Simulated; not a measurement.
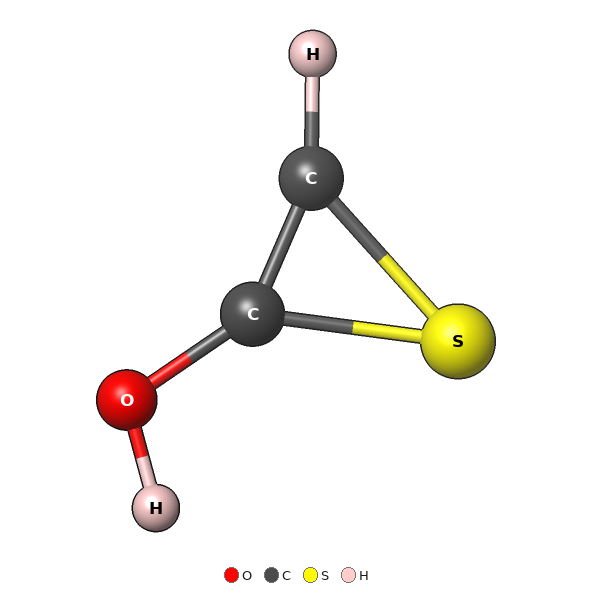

All atoms lie in one plane, which faces the viewer. Computed geometry: PBE0-D4/def2-TZVP optimisation. No frequency run is at hand to confirm it as a minimum.

List the symmetry elements and name the point group.

It has 1 mirror plane, so the point group is Cs. The group has 2 operations. The geometry is achiral, and symmetry allows a dipole moment.

Timing: the PBE0-D4/def2-TZVP run behind this (6 atoms in its input) took 12 s (wall time) on 2 threads of Intel Xeon 6975P-C. The host was shared, and the program was a development build.
